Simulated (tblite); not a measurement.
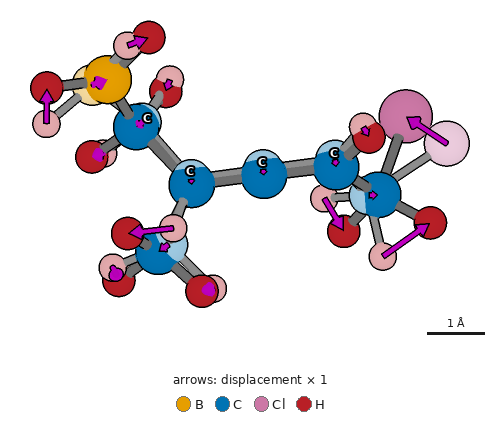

This is a relaxation of C₆H₁₀BCl. The starting structure is drawn faded, the final one solid; purple arrows show the displacements, at their true length. The two geometries are superimposed by the best rigid fit.

Style: ball-and-stick. Shown at a tilt.

Method: GFN2-xTB geometry optimisation, gas phase in tblite 0.8.0. 

Question: Describe the change and its energy.

Answer: The atom that moves furthest after the best rigid fit is an H atom (1.04 Å). By element the largest moves are H 1.04 Å, Cl 0.99 Å, B 0.35 Å, C 0.23 Å. Near-neighbour distances that change, for instance: C–C 1.470 → 1.519 Å, C–C 1.458 → 1.503 Å, C–Cl 1.762 → 1.804 Å, C–H 1.131 → 1.090 Å. Among the angles between lasting bonds that change: C–C–H 127.7° → 115.9°, C–C–C 127.5° → 116.1°, C–C–H 115.8° → 107.9°. Groups turn about C–C by about 45°, C–C by about 30°. After 128 geometry steps the energy has fallen by 20.3 kcal/mol.

Cost: the GFN2-xTB geometry optimisation behind this (18 atoms in its input) needed 3.2 s on one thread of Intel Xeon at 2.5 GHz, with a peak memory of 0.18 GiB. The host was shared with other jobs, which can slow a run.
